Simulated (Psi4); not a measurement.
**CBr2Cl2 (dibromodichloromethane) at wB97X-V/6-31G(d) (spherical functions)**

Aim: the vertical ionisation energy of CBr2Cl2 (dibromodichloromethane) at wB97X-V/6-31G* (spherical functions), from 2 runs. 

Program for the calculation: Psi4 1.11.

3 further runs of the same task are left out: 3 set aside as unsound or not needed.

**1. Starting point**

CBr2Cl2: 5 atoms, total charge 0, spin state singlet. SMILES: `ClC(Cl)(Br)Br`. Geometry: relaxed at PBE0-D4/def2-TZVP.

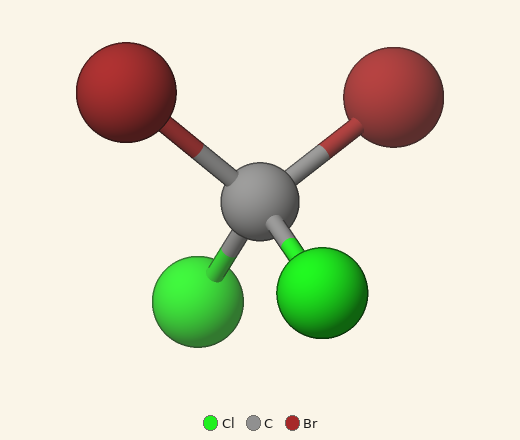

Viewed from a chosen angle; chlorine green, carbon grey, bromine red.

**2. The energy at wB97X-V/6-31G(d) (spherical functions)**

input.inp

```
memory 1.6 GB

molecule {
  0 1
  Cl
  C 1 1.75531
  Cl 2 1.755246 1 109.89729
  Br 2 1.940334 3 109.45334 1 120.22684
  Br 2 1.940494 3 109.45181 1 -120.22946
  units angstrom
  symmetry c1
}

set {
  puream               true
  e_convergence        1e-09
  d_convergence        1e-08
  scf_type             pk
  dft_radial_points    99
  dft_spherical_points 590
}

e_tot = energy("wb97x-v/6-31G*")
print_variables()
```

The run is started by

```console
$ psi4 -i input.inp -o input.out -n 1
```

input.out, cut to the lines that bear on the results:

```text
[...]
  Running in c1 symmetry.
[...]
  Nuclear repulsion =  851.445606803741612
[...]
  Multiplicity = 1
[...]
  Nalpha       = 55
  Nbeta        = 55
[...]
    Number of basis functions: 114
[...]
   @RKS iter   1: -6104.87823073601612   -2.27513e+00   1.75565e-02 DIIS/ADIIS
[...]
   @RKS iter  12: -6105.51139654130202   -9.09495e-12   3.50120e-09 DIIS
[...]
    Orbital Energies [Eh]
    ---------------------
    Doubly Occupied:
       1A   -482.642502     2A   -482.642493     3A   -101.554500
       4A   -101.554485     5A    -62.565273     6A    -62.565259
       7A    -56.375009     8A    -56.375000     9A    -56.370290
      10A    -56.370289    11A    -56.370281    12A    -56.370281
      13A    -10.517279    14A     -9.598336    15A     -9.598299
      16A     -8.841576    17A     -8.841565    18A     -7.355747
      19A     -7.355730    20A     -7.343313    21A     -7.343308
      22A     -7.343307    23A     -7.343302    24A     -6.674248
      25A     -6.674237    26A     -6.657758    27A     -6.657750
      28A     -6.657749    29A     -6.657741    30A     -2.774982
      31A     -2.774969    32A     -2.770507    33A     -2.770491
      34A     -2.770479    35A     -2.770478    36A     -2.757703
[...]
  @RKS Final Energy: -6105.51139654130202
   => Energetics <=
    Nuclear Repulsion Energy =            851.4456068037416117
    One-Electron Energy =              -10183.1214376320094743
    Two-Electron Energy =                3415.2494660837355696
    DFT Exchange-Correlation Energy =    -189.5351503039143779
    Empirical Dispersion Energy =           0.0000000000000000
    VV10 Nonlocal Energy =                  0.4501185071446623
    Total Energy =                      -6105.5113965413020196
[...]
 Multipole Moments:
 ------------------------------------------------------------------------------------
     Multipole            Electronic (a.u.)      Nuclear  (a.u.)        Total (a.u.)
 ------------------------------------------------------------------------------------
 L = 1.  Multiply by 2.5417464519 to convert [e a0] to [Debye]
 Dipole X            :          0.0000964           -0.0002349           -0.0001385
 Dipole Y            :          7.2252418           -7.1812778            0.0439640
 Dipole Z            :          5.0690397           -5.0381094            0.0309303
 Magnitude           :                                                    0.0537544
[...]
```

Run time: 50 s. Hardware: 1 thread of Intel Xeon Platinum 8488C (Sapphire Rapids), shared host; peak memory 0.82 GiB.

**3. The doublet cation at the same level**

run.py

```python
import psi4

psi4.set_memory(1600000000)
psi4.set_num_threads(1)
psi4.core.set_output_file('psi4.out', False)

m = psi4.geometry("""
1 2
Cl
C 1 1.75531
Cl 2 1.755246 1 109.89729
Br 2 1.940334 3 109.45334 1 120.22684
Br 2 1.940494 3 109.45181 1 -120.22946
symmetry c1
""")

options = {'basis': '6-31G*', 'reference': 'uks', 'puream': True, 'e_convergence': 1e-09, 'd_convergence': 1e-08, 'scf_type': 'pk', 'dft_radial_points': 99, 'dft_spherical_points': 590, 'maxiter': 200}
psi4.set_options(options)

e, wfn = psi4.energy("wb97x-v", return_wfn=True)
print('E =', round(e, 9))
```

The run is started by

```console
$ python run.py
```

psi4.out, cut to the lines that bear on the results:

```text
[...]
  Running in c1 symmetry.
[...]
  Nuclear repulsion =  851.445606803741612
[...]
  Multiplicity = 2
[...]
  Nalpha       = 55
  Nbeta        = 54
[...]
    Number of basis functions: 114
[...]
   @UKS iter   1: -6104.39980427113369   -1.79671e+00   1.76791e-02 DIIS/ADIIS
[...]
   @UKS iter  28: -6105.09584609744252    6.18456e-11   4.45663e-09 DIIS
[...]
   @S^2 Observed:                7.535973696E-01
[...]
  @UKS Final Energy: -6105.09584609744252
   => Energetics <=
    Nuclear Repulsion Energy =            851.4456068037416117
    One-Electron Energy =              -10158.6013736323129706
    Two-Electron Energy =                3390.9633828499672745
    DFT Exchange-Correlation Energy =    -189.3514874444763905
    Empirical Dispersion Energy =           0.0000000000000000
    VV10 Nonlocal Energy =                  0.4480253256381321
    Total Energy =                      -6105.0958460974425179
[...]
 Multipole Moments:
 ------------------------------------------------------------------------------------
     Multipole            Electronic (a.u.)      Nuclear  (a.u.)        Total (a.u.)
 ------------------------------------------------------------------------------------
 L = 1.  Multiply by 2.5417464519 to convert [e a0] to [Debye]
 Dipole X            :          0.0000659           -0.0002349           -0.0001690
 Dipole Y            :          6.9941601           -7.1812778           -0.1871177
 Dipole Z            :          4.9068800           -5.0381094           -0.1312294
 Magnitude           :                                                    0.2285481
[...]
```

On the terminal:

```text
E = -6105.095846097
```

Wall time 1.9 min (1 thread of Intel Xeon Platinum 8488C (Sapphire Rapids), shared host); peak memory 0.83 GiB.

**4. What came out**

At wB97X-V/6-31G* (spherical functions):

| quantity | value |
| --- | --- |
| singlet CBr2Cl2: total energy | -6105.51140 Eh |
| singlet CBr2Cl2: dipole moment | 0.14 D |
| singlet CBr2Cl2: HOMO energy | -10.78 eV |
| singlet CBr2Cl2: LUMO energy | 0.03 eV |
| singlet CBr2Cl2: HOMO–LUMO gap | 10.81 eV |
| doublet cation: total energy | -6105.09585 Eh |
| doublet cation: HOMO energy (highest over α and β) | -15.73 eV |
| doublet cation: LUMO energy (lowest over α and β) | -11.44 eV |
| doublet cation: ⟨S²⟩ | 0.754 |
| vertical ionisation energy (to the doublet cation) | 11.308 eV |

Removing an electron at fixed nuclei costs 11.31 eV (261 kcal/mol). The negative HOMO energy of the first species, 10.78 eV, lies 0.53 eV below that difference.
